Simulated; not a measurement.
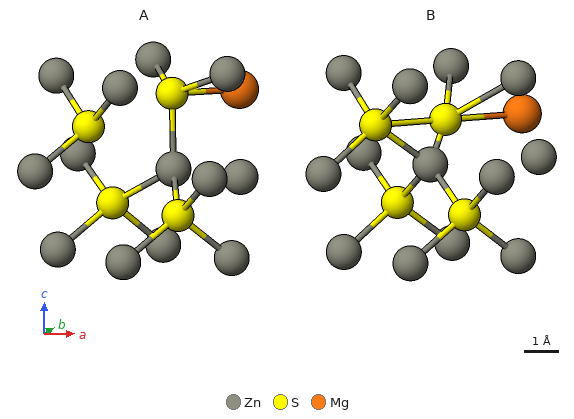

Two geometries of a defect cell of composition Zn32S32Mg, drawn at one scale. One is the start of a relaxation, the other its converged end. Style: ball-and-stick. Shown: the atoms within 4.2 Å of the atom that moves most (axes of the cell of the calculation (origin shifted)), slightly off an axis.

Level of theory: DFT, PBEsol, PAW, plane waves. Set-up: plane-wave cutoff 420 eV; k-point mesh 1 × 1 × 1; mesh shifted by (0.25, 0.25, 0.25); no spin polarisation; atoms relaxed in a fixed cell; force threshold 0.03 eV/Å; at most 80 steps.

Which geometry has the lower energy?

Answer. Structure A is the relaxed one. The atoms of the start lie slightly off their symmetric places, so part of the fall in energy undoes that. The atom that moves furthest is a Zn atom (1.07 Å along [3 3 −1]). Largest moves by element: Zn 1.07 Å, S 0.90 Å, Mg 0.74 Å. The lattice vectors keep their values. Near-neighbour distances that change, for instance: Zn–Zn 3.805 → 2.390 Å, Mg–Zn 1.460 → 2.643 Å, S–Zn 2.322 → 3.331 Å, S–Zn 1.426 → 2.288 Å. Bonds break, among them: S–Zn (2.32 → 3.33 Å). Bond angles that change, for instance: Zn–S–Zn 89.0° → 129.6°, Zn–S–Mg 111.3° → 88.1°, Zn–S–Zn 131.6° → 108.7°. Over 25 geometry steps the energy falls by 24.048 eV per cell of the calculation. The largest force component goes from 50 to 0.0069 eV/Å. The run took 63 s on 1 × NVIDIA H100 80GB HBM3 with 4 threads of AMD EPYC 7R13 Processor, peak memory 1.4 GiB.
